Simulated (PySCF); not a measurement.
# CHO···Be···CH3O: magnetic exchange

Wanted: magnetic exchange for CHO···Be···CH3O.

Programs: PySCF 2.14.0, with routines of our own; each step states its level. All values are computed. Atoms count from 0.

## Step 1: The starting structure

9 atoms, charge 0, high-spin multiplicity 3; geometry from: GFN2-xTB fragments, placed rigidly.

The system (radical pair across a spacer): CHO···Be···CH3O. The radical centres are 5.18 Å apart, face to face; the spin sites are atoms 0, 1, 2 (1 unpaired) and atoms 3, 4, 5, 6, 7 (1 unpaired).

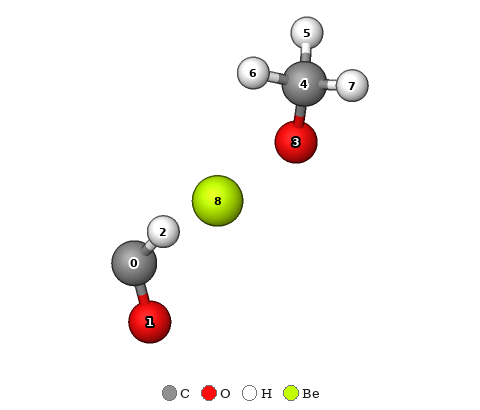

The starting geometry (carbon grey, oxygen red, hydrogen white, beryllium green); sticks join atoms by distance alone.

## Step 2: Magnetic exchange: CASSCF and SC-NEVPT2/def2-SVP (2,2)

What the job is given:

```
{"job": {"kind": "cas", "basis": "def2-SVP", "active": "magnetic", "zfs": true}, "charge": 0, "high_spin_multiplicity": 3, "spin_sites": [[[0, 1, 2], 1], [[3, 4, 5, 6, 7], 1]]}
C     -0.710900    -0.091700    -3.172400
O     -1.781500     0.404700    -3.172400
H      0.260400     0.421100    -3.172400
O     -0.710900    -0.091700     2.004600
C      0.600700    -0.089600     2.004600
H      0.992500    -0.685700     2.862100
H      0.992800    -0.686200     1.147700
H      1.067600     0.910800     2.004500
Be    -0.710900    -0.091700    -0.506400
```

Level: CASSCF and SC-NEVPT2/def2-SVP spin states, gas phase.

Launch:

```
OMP_NUM_THREADS=1 python exch_run.py task.json out
```

One launch serves the whole session: the jobs run in the order shown.

Log:

```text
start orbitals: natural orbitals of the high-spin HF determinant (converged)
active space: 2 electrons in 2 orbitals, 17 closed; orbitals optimised for multiplicities 3 1
macro   0  E = -241.9663997843  dE =  0.000e+00  |g| = 7.301e-02
macro   1  E = -241.9688660925  dE = -2.466e-03  |g| = 3.386e-02
macro   2  E = -241.9699662522  dE = -1.100e-03  |g| = 2.591e-02
macro   3  E = -241.9701575852  dE = -1.913e-04  |g| = 2.143e-02
macro   4  E = -241.9702941430  dE = -1.366e-04  |g| = 8.000e-03
macro   5  E = -241.9703319712  dE = -3.783e-05  |g| = 4.897e-03
macro   6  E = -241.9703446564  dE = -1.269e-05  |g| = 2.775e-03
macro   7  E = -241.9703492300  dE = -4.574e-06  |g| = 2.587e-03
macro   8  E = -241.9703515311  dE = -2.301e-06  |g| = 1.776e-03
macro   9  E = -241.9703525779  dE = -1.047e-06  |g| = 8.705e-04
macro  10  E = -241.9703529120  dE = -3.341e-07  |g| = 3.566e-04
macro  11  E = -241.9703529899  dE = -7.790e-08  |g| = 2.174e-04
CASSCF converged, mean energy = -241.9703529899
2S+1 = 3  root 0  E(CAS) = -241.96802283  E(NEVPT2) = -242.63326401  occupations 1.000 1.000
2S+1 = 1  root 0  E(CAS) = -241.97268315  E(NEVPT2) = -242.63973292  occupations 1.379 0.621
2S+1 = 1  root 1  E(CAS) = -241.75473038  E(NEVPT2) = -242.55523249  occupations 1.950 0.050
2S+1 = 1  root 2  E(CAS) = -241.70594374  E(NEVPT2) = -242.49737309  occupations 1.971 0.029
D(spin-spin) = -0.1330 cm-1, E/D = 0.105
D(spin-orbit) = 0.0029 cm-1, D(total) = -0.1344 cm-1, E/D = 0.115
```

Run time: 2.6 s. Hardware: 1 thread of Arm Neoverse V1, shared host.

J and the spin gap of this run are not to be taken as properties: the high-spin state holds 1.03 and 0.05 unpaired electrons on sites meant for 1 and 1.

Mulliken spin populations of the high-spin state:

```csv
atom,value (e)
C0,0.73
O1,0.22
H2,0.08
O3,0.05
C4,0.00
H5,0.00
H6,0.00
H7,0.00
Be8,0.92
```

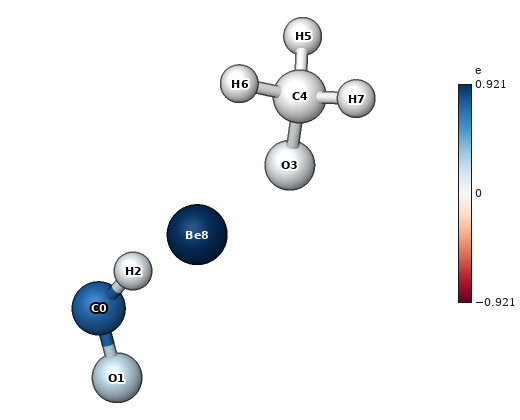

Mulliken spin populations of the high-spin state, as colours on the atoms.

## Step 3: Magnetic exchange: HF/def2-SVP

The job, as its differences from that of step 2:

```diff
@@ -1,2 +1,2 @@
-{"job": {"kind": "cas", "basis": "def2-SVP", "active": "magnetic", "zfs": true}, "charge": 0, "high_spin_multiplicity": 3, "spin_sites": [[[0, 1, 2], 1], [[3, 4, 5, 6, 7], 1]]}
+{"job": {"kind": "bs", "xc": "HF", "basis": "def2-SVP", "rks": true}, "charge": 0, "high_spin_multiplicity": 3, "spin_sites": [[[0, 1, 2], 1], [[3, 4, 5, 6, 7], 1]]}
 C     -0.710900    -0.091700    -3.172400
```

Method: HF/def2-SVP high-spin, broken-symmetry and restricted single points, gas phase.

Log:

```text
high-spin state, multiplicity 3
final grid: 77352 points
cycle   1  E = -241.7240007279  dE =  5.275e-01  |g| = 6.744e-01  |ddm| = 2.181e+00
cycle   2  E = -241.7845425497  dE = -6.054e-02  |g| = 6.593e-01  |ddm| = 1.164e+00
cycle   3  E = -241.9642069815  dE = -1.797e-01  |g| = 8.206e-02  |ddm| = 5.941e-01
cycle   4  E = -241.9726906901  dE = -8.484e-03  |g| = 4.741e-02  |ddm| = 1.623e-01
cycle   5  E = -241.9760549386  dE = -3.364e-03  |g| = 2.711e-02  |ddm| = 8.977e-02
cycle   6  E = -241.9785092058  dE = -2.454e-03  |g| = 2.451e-02  |ddm| = 8.221e-02
cycle   7  E = -241.9804964669  dE = -1.987e-03  |g| = 2.561e-02  |ddm| = 6.338e-02
cycle   8  E = -241.9781022884  dE =  2.394e-03  |g| = 2.234e-02  |ddm| = 7.877e-02
cycle   9  E = -241.9734275973  dE =  4.675e-03  |g| = 2.525e-02  |ddm| = 2.338e-01
cycle  10  E = -241.9729768134  dE =  4.508e-04  |g| = 2.104e-02  |ddm| = 6.214e-02
cycle  11  E = -241.9730416958  dE = -6.488e-05  |g| = 1.249e-02  |ddm| = 8.874e-02
cycle  12  E = -241.9734073915  dE = -3.657e-04  |g| = 7.532e-03  |ddm| = 7.239e-02
cycle  13  E = -241.9735734183  dE = -1.660e-04  |g| = 4.380e-03  |ddm| = 4.308e-02
cycle  14  E = -241.9735582855  dE =  1.513e-05  |g| = 5.524e-03  |ddm| = 3.930e-02
cycle  15  E = -241.9735742736  dE = -1.599e-05  |g| = 3.837e-03  |ddm| = 5.520e-03
cycle  16  E = -241.9735980357  dE = -2.376e-05  |g| = 1.772e-03  |ddm| = 9.813e-03
cycle  17  E = -241.9736145019  dE = -1.647e-05  |g| = 1.038e-03  |ddm| = 9.463e-03
cycle  18  E = -241.9736196732  dE = -5.171e-06  |g| = 5.802e-04  |ddm| = 7.785e-03
cycle  19  E = -241.9736213668  dE = -1.694e-06  |g| = 2.448e-04  |ddm| = 4.047e-03
cycle  20  E = -241.9736216434  dE = -2.766e-07  |g| = 1.425e-04  |ddm| = 1.244e-03
cycle  21  E = -241.9736217337  dE = -9.023e-08  |g| = 6.695e-05  |ddm| = 1.004e-03
cycle  22  E = -241.9736217483  dE = -1.464e-08  |g| = 4.200e-05  |ddm| = 4.585e-04
cycle  23  E = -241.9736217576  dE = -9.335e-09  |g| = 2.668e-05  |ddm| = 2.520e-04
converged SCF energy = -241.9736217576

broken-symmetry state, M_S = 0, start: spins of the second site flipped
final grid: 77352 points
cycle   1  E = -241.9733009117  dE = -1.001e-02  |g| = 3.581e-02  |ddm| = 1.386e-01
cycle   2  E = -241.9754542823  dE = -2.153e-03  |g| = 2.004e-02  |ddm| = 6.332e-02
cycle   3  E = -241.9767610108  dE = -1.307e-03  |g| = 1.692e-02  |ddm| = 5.627e-02
cycle   4  E = -241.9773406495  dE = -5.796e-04  |g| = 1.547e-02  |ddm| = 2.520e-02
cycle   5  E = -241.9776144264  dE = -2.738e-04  |g| = 1.575e-02  |ddm| = 1.199e-02
cycle   6  E = -241.9759941815  dE =  1.620e-03  |g| = 1.375e-02  |ddm| = 8.626e-02
cycle   7  E = -241.9755538133  dE =  4.404e-04  |g| = 1.183e-02  |ddm| = 4.839e-02
cycle   8  E = -241.9754996270  dE =  5.419e-05  |g| = 9.236e-03  |ddm| = 7.059e-02
cycle   9  E = -241.9757450087  dE = -2.454e-04  |g| = 5.623e-03  |ddm| = 7.635e-02
cycle  10  E = -241.9758927166  dE = -1.477e-04  |g| = 4.058e-03  |ddm| = 3.312e-02
cycle  11  E = -241.9760009707  dE = -1.083e-04  |g| = 2.673e-03  |ddm| = 2.362e-02
cycle  12  E = -241.9760408989  dE = -3.993e-05  |g| = 2.017e-03  |ddm| = 1.410e-02
cycle  13  E = -241.9760662063  dE = -2.531e-05  |g| = 1.170e-03  |ddm| = 1.213e-02
cycle  14  E = -241.9760734956  dE = -7.289e-06  |g| = 7.135e-04  |ddm| = 7.590e-03
cycle  15  E = -241.9760759299  dE = -2.434e-06  |g| = 4.998e-04  |ddm| = 3.915e-03
cycle  16  E = -241.9760769264  dE = -9.965e-07  |g| = 3.736e-04  |ddm| = 2.584e-03
cycle  17  E = -241.9760776696  dE = -7.433e-07  |g| = 2.529e-04  |ddm| = 2.513e-03
cycle  18  E = -241.9760780571  dE = -3.875e-07  |g| = 1.465e-04  |ddm| = 2.479e-03
cycle  19  E = -241.9760781352  dE = -7.809e-08  |g| = 1.204e-04  |ddm| = 9.031e-04
cycle  20  E = -241.9760781455  dE = -1.030e-08  |g| = 1.116e-04  |ddm| = 3.092e-04
cycle  21  E = -241.9760781807  dE = -3.521e-08  |g| = 1.132e-04  |ddm| = 3.007e-04
cycle  22  E = -241.9760781955  dE = -1.483e-08  |g| = 1.174e-04  |ddm| = 1.476e-04
cycle  23  E = -241.9760781418  dE =  5.376e-08  |g| = 1.097e-04  |ddm| = 3.836e-04
cycle  24  E = -241.9760780187  dE =  1.230e-07  |g| = 8.545e-05  |ddm| = 8.971e-04
cycle  25  E = -241.9760779590  dE =  5.969e-08  |g| = 5.288e-05  |ddm| = 1.084e-03
cycle  26  E = -241.9760779578  dE =  1.211e-09  |g| = 3.472e-05  |ddm| = 4.429e-04
converged SCF energy = -241.9760779578

<S^2> high spin = 2.0714, broken symmetry = 1.0696
E(HS) - E(BS) = 539.07 cm-1
J_noodleman = -539.07 cm-1
J_unprojected = -269.54 cm-1
J_yamaguchi = -538.09 cm-1

restricted closed-shell singlet
final grid: 77352 points
cycle   1  E = -241.8677952710  dE = -5.595e-02  |g| = 3.355e-01  |ddm| = 1.143e+00
cycle   2  E = -241.8935018799  dE = -2.571e-02  |g| = 1.819e-01  |ddm| = 6.213e-01
cycle   3  E = -241.9073806639  dE = -1.388e-02  |g| = 5.158e-02  |ddm| = 2.813e-01
cycle   4  E = -241.9121277152  dE = -4.747e-03  |g| = 2.902e-02  |ddm| = 2.147e-01
cycle   5  E = -241.9137362102  dE = -1.608e-03  |g| = 1.731e-02  |ddm| = 1.228e-01
cycle   6  E = -241.9147530067  dE = -1.017e-03  |g| = 9.388e-03  |ddm| = 1.384e-01
cycle   7  E = -241.9149974796  dE = -2.445e-04  |g| = 3.805e-03  |ddm| = 7.236e-02
cycle   8  E = -241.9150311858  dE = -3.371e-05  |g| = 1.302e-03  |ddm| = 3.127e-02
cycle   9  E = -241.9150334679  dE = -2.282e-06  |g| = 8.534e-04  |ddm| = 4.168e-03
cycle  10  E = -241.9150339903  dE = -5.224e-07  |g| = 4.174e-04  |ddm| = 1.716e-03
cycle  11  E = -241.9150342024  dE = -2.121e-07  |g| = 1.341e-04  |ddm| = 1.545e-03
cycle  12  E = -241.9150342293  dE = -2.685e-08  |g| = 6.142e-05  |ddm| = 5.941e-04
cycle  13  E = -241.9150342340  dE = -4.765e-09  |g| = 3.675e-05  |ddm| = 2.027e-04
converged SCF energy = -241.9150342340
```

Wall time 1.8 s (1 thread of Arm Neoverse V1, shared host).

J and the spin gap of this run are not to be taken as properties: the broken-symmetry state has other orbitals than the high-spin one; the high-spin state holds 1.06 and -0.15 unpaired electrons on sites meant for 1 and 1.

In short:

```csv
quantity,value
closed shell less high spin (no spin gap: the broken-symmetry state lies far lower),36.8 kcal/mol
```

(Part 1 of 2 ends here.)
